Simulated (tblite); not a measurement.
**Run report: B$_{2}$PH$_{5}$, molecular dynamics (part 1 of 2)**

- system: B$_{2}$PH$_{5}$, SMILES BPB
- method: GFN2-xTB Langevin dynamics, gas phase (tblite 0.8.0)

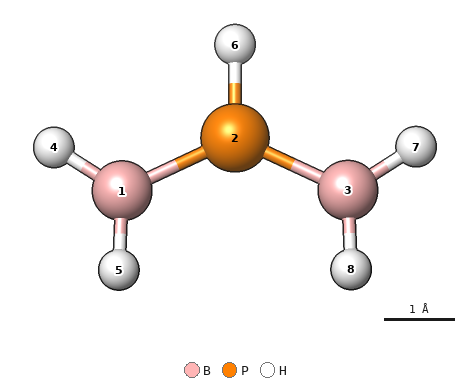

**Figure 1.** The input geometry (ball-and-stick view, seen at a tilt; atoms are numbered from 1 in the order of the input).

## The input
```
{"job": {"kind": "md", "xc": "GFN2-xTB", "basis": "xTB", "temperature": 300, "steps": 2000, "every": 50}, "charge": 0, "multiplicity": 1}
B      1.517458     0.298164     0.545574
P      0.086022    -0.497608    -0.188955
B     -1.586554     0.135781    -0.342294
H      2.551594    -0.243998     0.587088
H      1.386279     1.378103     0.978023
H      0.291463    -1.766870    -0.676722
H     -2.429340    -0.505121    -0.835933
H     -1.807865     1.210961     0.064136
```

The first line tells a small driver script what to run in tblite; the rest is the geometry in Å.

Run on 1 CPU thread, shared host.

Run as:
```bash
OMP_NUM_THREADS=1 python <driver script> task.json out
```

## Log
```
t/fs     T/K      E/eV
    0.0   234.1   -204.43758
   25.0   217.3   -204.28767
   50.0   234.7   -204.26844
   75.0   268.8   -204.17603
  100.0   267.2   -204.11489
  125.0   421.4   -204.13752
  150.0   282.5   -204.10877
  175.0   247.1   -204.08218
  200.0   381.2   -204.25095
  225.0   473.8   -204.25448
  250.0   275.9   -204.20720
  275.0   267.8   -204.13502
  300.0   263.6   -203.91354
  325.0   214.5   -204.04920
  350.0   123.6   -204.11836
  375.0   357.9   -204.21527
  400.0   468.8   -204.09868
  425.0   545.3   -203.82441
  450.0   590.3   -203.88737
  475.0   630.5   -204.06518
  500.0   499.3   -204.07252
  525.0   249.1   -203.96843
  550.0   260.2   -204.13208
  575.0   224.7   -204.01948
  600.0   366.8   -203.82366
  625.0   475.5   -203.91396
  650.0   545.7   -203.93271
  675.0   396.0   -203.94229
  700.0   539.6   -204.05800
  725.0   418.7   -204.09059
  750.0   332.7   -203.98077
  775.0   248.9   -203.70120
  800.0   317.9   -203.88702
  825.0   356.7   -203.92269
  850.0   440.6   -203.97168
  875.0   413.8   -203.86284
  900.0   601.2   -204.10799
  925.0   703.2   -203.94475
  950.0   627.3   -204.03063
  975.0   727.4   -204.06359
 1000.0   697.1   -204.01823
```

## Trajectory as extended XYZ (Å, eV, eV/Å), 41 frames, from step=0 to step=40
```
8
Properties=species:S:1:pos:R:3:forces:R:3 step=0 time_fs=0.0 energy=-204.43758 temperature=234.1
B     1.5175    0.2982    0.5456    0.0047   0.0081  -0.0022
P     0.0860   -0.4976   -0.1890   -0.0042   0.0027   0.0027
B    -1.5866    0.1358   -0.3423    0.0013   0.0057   0.0003
H     2.5516   -0.2440    0.5871    0.0014  -0.0036   0.0018
H     1.3863    1.3781    0.9780   -0.0029  -0.0039  -0.0004
H     0.2915   -1.7669   -0.6767    0.0018  -0.0037  -0.0014
H    -2.4293   -0.5051   -0.8359   -0.0039  -0.0051  -0.0024
H    -1.8079    1.2110    0.0641    0.0019  -0.0003   0.0016
8
Properties=species:S:1:pos:R:3:forces:R:3 step=1 time_fs=25.0 energy=-204.28767 temperature=217.3
B     1.5064    0.3558    0.5156   -1.2440   0.6185   0.4654
P     0.0850   -0.5243   -0.1683    0.0348   1.0700   0.6580
B    -1.5543    0.1274   -0.3597   -0.5245   1.2212   0.4325
H     2.5372   -0.0954    0.3556    0.8425  -0.1309   0.0639
H     1.2493    1.3477    1.1688    0.3725  -0.6774  -0.6090
H     0.2744   -1.7131   -0.7111    0.3575  -1.1668  -0.6443
H    -2.4535   -0.3529   -0.9019   -0.0662  -0.4453  -0.2152
H    -1.7659    1.2195    0.0987    0.2274  -0.4891  -0.1512
8
Properties=species:S:1:pos:R:3:forces:R:3 step=2 time_fs=50.0 energy=-204.26844 temperature=234.7
B     1.4660    0.4294    0.5538   -0.9256   0.8455  -0.2436
P     0.0979   -0.5539   -0.1733    1.0882   0.3962   0.4394
B    -1.5585    0.1192   -0.3718   -0.3211  -0.3011  -0.3942
H     2.5991    0.1441    0.7062   -0.4333  -0.0995  -0.1052
H     1.0579    1.5610    0.7897    0.5671  -0.8742   0.0684
H     0.5345   -1.7529   -0.7246   -0.4369   0.1655   0.0710
H    -2.3601   -0.5157   -0.9739    0.1748   0.2034   0.2103
H    -1.8611    1.1752    0.0689    0.2869  -0.3358  -0.0460
8
Properties=species:S:1:pos:R:3:forces:R:3 step=3 time_fs=75.0 energy=-204.17603 temperature=268.8
B     1.3253    0.5714    0.5905    0.1850  -0.8191   0.6757
P     0.1532   -0.5427   -0.2134    0.3053  -0.0942  -0.0181
B    -1.5399   -0.0015   -0.3744   -0.8481  -0.4312   0.2127
H     2.3393    0.0151    0.9016   -0.1878   0.7649  -0.1603
H     0.9599    1.6340    0.9958    0.3056  -0.5267  -0.3866
H     0.5308   -1.8672   -0.5454   -0.1659   0.8496   0.0120
H    -2.3675   -0.6161   -0.9480    0.2141   0.0626   0.0286
H    -1.8960    0.8688    0.3334    0.1918   0.1942  -0.3641
8
Properties=species:S:1:pos:R:3:forces:R:3 step=4 time_fs=100.0 energy=-204.11489 temperature=267.2
B     1.2306    0.5315    0.7901    1.3274  -0.3813  -0.8412
P     0.1973   -0.4917   -0.2796    0.0964  -0.5290  -0.0480
B    -1.5692   -0.1421   -0.3278    0.0775   0.4594  -0.7134
H     2.4444    0.5041    0.9289   -1.1518  -0.3218  -0.0200
H     0.6525    1.4782    1.0573   -0.3044   0.7016   0.5592
H     0.5323   -1.7248   -0.8461    0.1574   0.2631   0.4483
H    -2.3679   -0.8786   -0.7949    0.2229   0.2268   0.2789
H    -1.7517    1.0245   -0.2017   -0.4255  -0.4188   0.3362
8
Properties=species:S:1:pos:R:3:forces:R:3 step=5 time_fs=125.0 energy=-204.13752 temperature=421.4
B     1.1636    0.5129    0.9004    1.2030  -1.6167  -0.2865
P     0.2146   -0.4401   -0.3440    0.6653   1.0722   0.8157
B    -1.5750   -0.2046   -0.3803    0.1898  -1.0559   0.2397
H     2.2531    0.1979    1.3518   -0.7898  -0.0204  -0.7279
H     0.7166    1.3911    1.4200   -0.9049   1.3466   0.5412
H     0.9905   -1.4839   -0.7594   -0.3390  -0.3535  -0.2658
H    -2.2564   -1.0920   -0.7917    0.1094   0.6352   0.0033
H    -1.9415    0.6880    0.2871   -0.1338  -0.0074  -0.3196
8
Properties=species:S:1:pos:R:3:forces:R:3 step=6 time_fs=150.0 energy=-204.10877 temperature=282.5
B     1.0956    0.4679    0.9676    2.2062  -1.5185   0.0401
P     0.2378   -0.3374   -0.3455   -0.1208  -1.0534  -0.5247
B    -1.5674   -0.4027   -0.4044    0.6572  -0.7872  -1.1234
H     2.1919    0.1624    1.3265   -0.3274  -0.2704  -0.3041
H     0.7501    1.3727    1.4600   -1.3054   2.2996   1.0524
H     0.7767   -1.6060   -0.6299   -0.1163   0.5630  -0.0140
H    -1.9229   -1.2760   -1.1587   -0.4115   0.6292   0.7697
H    -2.1205    0.4954    0.0495   -0.5819   0.1378   0.1038
8
Properties=species:S:1:pos:R:3:forces:R:3 step=7 time_fs=175.0 energy=-204.08218 temperature=247.1
B     1.0783    0.4685    1.0568    1.7846  -1.2991   0.1170
P     0.2591   -0.3043   -0.3295   -1.2263  -0.6695  -0.8657
B    -1.5899   -0.4924   -0.5456    1.2958   0.6609   0.6496
H     2.1742    0.1181    1.4865   -0.8808   0.1542  -0.6870
H     0.5946    1.2941    1.6340   -0.9037   1.1276   0.6082
H     0.8363   -1.3841   -0.9640    0.3837  -0.0451   0.3338
H    -2.1089   -1.4860   -0.9286    0.1879   0.6280   0.0368
H    -2.0379    0.5212   -0.1225   -0.6413  -0.5569  -0.1927
8
Properties=species:S:1:pos:R:3:forces:R:3 step=8 time_fs=200.0 energy=-204.25095 temperature=381.2
B     0.9577    0.4887    1.1073    0.7122  -0.3022  -0.1917
P     0.2772   -0.3522   -0.3428    0.1644   0.6596   0.8864
B    -1.5120   -0.3929   -0.5578   -0.1164  -0.9636  -0.3463
H     2.0927    0.4477    1.4404   -0.2670  -0.1947  -0.2233
H     0.2596    1.1508    1.7251   -0.5186   0.4695   0.2993
H     1.1105   -1.3420   -0.7873   -0.1663  -0.0708  -0.3526
H    -1.8370   -1.1701   -1.4125   -0.3061   0.5009   0.4419
H    -2.2733    0.1795    0.1595    0.4978  -0.0987  -0.5137
8
Properties=species:S:1:pos:R:3:forces:R:3 step=9 time_fs=225.0 energy=-204.25448 temperature=473.8
B     0.8163    0.4765    1.1828    0.4957  -0.0086   0.5811
P     0.3123   -0.3309   -0.3092   -0.5038  -0.2700  -0.3579
B    -1.4247   -0.4744   -0.6813   -1.7612   0.5146  -0.0210
H     1.9709    0.5428    1.4549   -0.4899   0.1453   0.0842
H    -0.0837    0.8396    1.8582    0.4155   0.1037  -0.0333
H     1.1974   -0.9628   -1.1284    0.2470  -0.0045  -0.1785
H    -1.9778   -0.8392   -1.6860    0.7132  -0.0402   0.5260
H    -2.2140    0.0199    0.1322    0.8835  -0.4404  -0.6006
8
Properties=species:S:1:pos:R:3:forces:R:3 step=10 time_fs=250.0 energy=-204.20720 temperature=275.9
B     0.7693    0.4043    1.3367    0.3972  -0.1645  -0.8826
P     0.3064   -0.2775   -0.2870   -0.2808   0.1899   0.3180
B    -1.3612   -0.5298   -0.8664   -1.4474   0.0769   1.1638
H     1.9034    0.6864    1.5073   -0.3426  -0.0423   0.1947
H    -0.0873    0.4816    2.1241    0.0745   0.0709   0.0695
H     1.1399   -0.4255   -1.3629    0.4414   0.0500   0.1917
H    -1.7041   -1.0734   -1.8014    0.3358  -0.3380  -1.1832
H    -2.3477   -0.3083   -0.2046    0.8219   0.1572   0.1281
8
Properties=species:S:1:pos:R:3:forces:R:3 step=11 time_fs=275.0 energy=-204.13502 temperature=267.8
B     0.7690    0.2458    1.3965   -0.3953   0.4458  -0.3698
P     0.2710   -0.2064   -0.2704    1.3466  -0.0023   0.2479
B    -1.3248   -0.6037   -0.9778   -0.1615   0.6804   1.0675
H     1.8725    0.5711    1.5774    0.0329  -0.1483   0.2355
H    -0.1171    0.4723    2.1010   -0.0907  -0.0538   0.6743
H     1.5274   -0.2075   -0.9285   -1.0199  -0.2797  -0.3352
H    -1.3677   -0.7193   -2.0886   -0.2022  -0.4217  -1.5168
H    -2.3231   -0.4579   -0.3495    0.4900  -0.2204  -0.0034
8
Properties=species:S:1:pos:R:3:forces:R:3 step=12 time_fs=300.0 energy=-203.91354 temperature=263.6
B     0.7374    0.1743    1.4547    0.5405  -0.9913  -0.0731
P     0.2706   -0.1372   -0.2601    0.3020  -0.0214  -0.5513
B    -1.3010   -0.5761   -1.0642    0.0586  -1.0766   4.2330
H     1.8795    0.2116    1.7805   -0.3912   0.2662  -0.2276
H    -0.0644   -0.0483    2.2745   -0.1953   0.4071   0.0090
H     1.2669   -0.2943   -1.2480   -0.2380   0.5458   0.5774
H    -1.3403   -0.6479   -2.1287   -0.2592  -0.0833  -3.4534
H    -2.0739   -1.2046   -0.3593    0.1826   0.9535  -0.5142
8
Properties=species:S:1:pos:R:3:forces:R:3 step=13 time_fs=325.0 energy=-204.04920 temperature=214.5
B     0.7544   -0.0067    1.4755    0.9855   1.0412  -0.8435
P     0.2583   -0.0685   -0.2665   -1.0840  -0.4065  -0.0008
B    -1.2763   -0.6988   -1.0711    0.5306   1.4159   3.3434
H     1.9000    0.3269    1.6023   -0.4794  -0.3462   0.1814
H     0.0249    0.1110    2.3567   -0.3742  -0.4362   0.2374
H     1.2044    0.2505   -1.1770    0.6680  -0.1867  -0.2192
H    -1.3488   -0.9385   -2.1313   -0.1980  -0.5419  -2.2687
H    -2.1671   -0.5793   -0.2938   -0.0485  -0.5395  -0.4301
8
Properties=species:S:1:pos:R:3:forces:R:3 step=14 time_fs=350.0 energy=-204.11836 temperature=123.6
B     0.8024    0.0978    1.3928    1.1533  -0.1938   0.4670
P     0.2075   -0.0191   -0.2761    0.9027   0.4769  -0.2254
B    -1.2393   -0.8136   -0.9693    0.4611   0.2101   0.6997
H     1.9813    0.2389    1.6432   -0.9517  -0.0003  -0.2118
H     0.0404   -0.1942    2.1914   -0.4129   0.1163   0.8552
H     1.3811   -0.1446   -1.0189   -0.5367   0.0529  -0.2544
H    -0.9263   -1.2204   -1.9705   -0.4147  -0.6881  -1.3805
H    -2.2511   -0.9057   -0.4194   -0.2011   0.0260   0.0503
8
Properties=species:S:1:pos:R:3:forces:R:3 step=15 time_fs=375.0 energy=-204.21527 temperature=357.9
B     0.8448    0.1135    1.4340   -0.2748   0.4780  -1.1485
P     0.1857    0.0160   -0.2935    0.8082  -0.1477  -0.3030
B    -1.1969   -0.9654   -0.9671   -0.0282   0.7638   2.4242
H     1.9981    0.3171    1.5456   -0.2437  -0.1437   0.1376
H     0.0578    0.2818    2.2726    0.0412  -0.2919   0.2672
H     1.2672    0.0924   -1.2123   -0.5000  -0.1631   0.4412
H    -1.3057   -1.4081   -1.9831    0.0500  -0.4071  -1.4070
H    -2.0442   -1.1082   -0.1355    0.1473  -0.0883  -0.4116
8
Properties=species:S:1:pos:R:3:forces:R:3 step=16 time_fs=400.0 energy=-204.09868 temperature=468.8
B     0.7289    0.2071    1.3917    0.2880  -0.4747  -0.2378
P     0.2147    0.0438   -0.3215   -0.9818  -0.4576  -0.9780
B    -1.1426   -1.0530   -0.8255   -0.7049  -0.6148   0.6204
H     1.8881    0.1915    1.4640    0.2718   0.3039   0.6374
H    -0.0446    0.1932    2.2839    0.2561   0.0764  -0.3376
H     1.0911   -0.1183   -1.4096    0.0785   0.3284   0.7865
H    -1.2694   -1.3937   -1.9235    0.2616   0.0850  -0.4904
H    -1.9304   -1.6244   -0.1119    0.5307   0.7535  -0.0005
8
Properties=species:S:1:pos:R:3:forces:R:3 step=17 time_fs=425.0 energy=-203.82441 temperature=545.3
B     0.7943    0.2461    1.3849   -1.3255   0.7885   0.7011
P     0.1917    0.0424   -0.3678    0.3383  -0.1017   1.5718
B    -1.1429   -1.1720   -0.7772   -0.3253   1.0714   0.9547
H     1.7731    0.7661    1.8984   -0.6366  -0.7146  -1.0115
H    -0.1558    0.1550    2.1170    0.5710  -0.1508   0.0418
H     1.4359   -0.0468   -0.8739    0.3312  -0.3247  -1.2342
H    -1.1552   -1.5667   -1.8624   -0.1298  -0.4058  -0.1487
H    -2.1272   -1.1657   -0.0146    1.1767  -0.1623  -0.8751
8
Properties=species:S:1:pos:R:3:forces:R:3 step=18 time_fs=450.0 energy=-203.88737 temperature=590.3
B     0.6269    0.3578    1.3520    1.8881   0.3458   1.5523
P     0.2428   -0.0175   -0.3303   -1.4580  -0.0862  -0.2250
B    -1.1354   -1.0878   -0.8255   -0.3061   0.1682   1.7228
H     1.7864    0.6510    1.6606   -0.8918  -0.1159  -0.5598
H    -0.0113    0.2305    2.3471   -0.3756  -0.0285  -0.8174
H     1.0768   -0.0587   -1.3823    1.0247   0.1713  -0.1093
H    -0.7922   -1.8626   -1.6211   -0.7524  -0.1213  -0.3159
H    -2.0879   -1.0717   -0.0207    0.8711  -0.3333  -1.2478
8
Properties=species:S:1:pos:R:3:forces:R:3 step=19 time_fs=475.0 energy=-204.06518 temperature=630.5
B     0.6872    0.4336    1.3447    0.2052  -0.3143   1.9157
P     0.1973    0.0031   -0.3452    0.2490  -0.4020   0.1844
B    -1.0760   -1.2332   -0.7832   -0.5625   1.0353   0.6573
H     1.8241    0.7172    1.6208   -0.5792  -0.0364  -0.4810
H    -0.0005    0.3421    2.3989    0.3992   0.1658  -1.6389
H     1.3647   -0.2503   -1.0588   -0.2648   0.2679  -0.0187
H    -1.0819   -1.5305   -1.9203   -0.1926  -0.4575   0.3903
H    -1.9890   -1.2948    0.0386    0.7457  -0.2589  -1.0091
8
Properties=species:S:1:pos:R:3:forces:R:3 step=20 time_fs=500.0 energy=-204.07252 temperature=499.3
B     0.8135    0.4591    1.2741   -1.3204   1.0141   0.8965
P     0.1330    0.0141   -0.3432    1.0130   0.5120  -0.2098
B    -1.0352   -1.2982   -0.7177   -0.2099  -0.8821   1.0256
H     1.8884    0.8568    1.5696   -0.2531  -0.3804  -0.4838
H    -0.0795    0.7205    2.0693    0.7600  -0.5700  -0.2466
H     1.2040    0.1394   -1.2225   -0.2280  -0.4225  -0.1534
H    -0.8222   -2.1459   -1.5014   -0.1376   0.4192  -0.2713
H    -1.8722   -1.5290    0.1224    0.3759   0.3097  -0.5573
8
Properties=species:S:1:pos:R:3:forces:R:3 step=21 time_fs=525.0 energy=-203.96843 temperature=249.1
B     0.7867    0.5731    1.2692   -0.3601  -0.8438   0.2725
P     0.1254    0.0331   -0.3697   -0.9348  -0.6681   0.6879
B    -0.9794   -1.4165   -0.6003   -1.7813   0.6240   0.3879
H     1.8869    0.9332    1.0810   -0.0231   0.2408   0.6560
H     0.2381    0.3831    2.3877    0.6328   0.4477  -1.6474
H     1.1489   -0.2260   -1.2247    0.5374   0.1905  -0.1261
H    -0.8902   -2.1473   -1.4971    0.4597  -0.1200  -0.1289
H    -2.1246   -1.4594   -0.0982    1.4694   0.1290  -0.1020
```

The tblite run behind this (8 atoms in its input) took 17 s of wall time on one thread (processor not recorded).
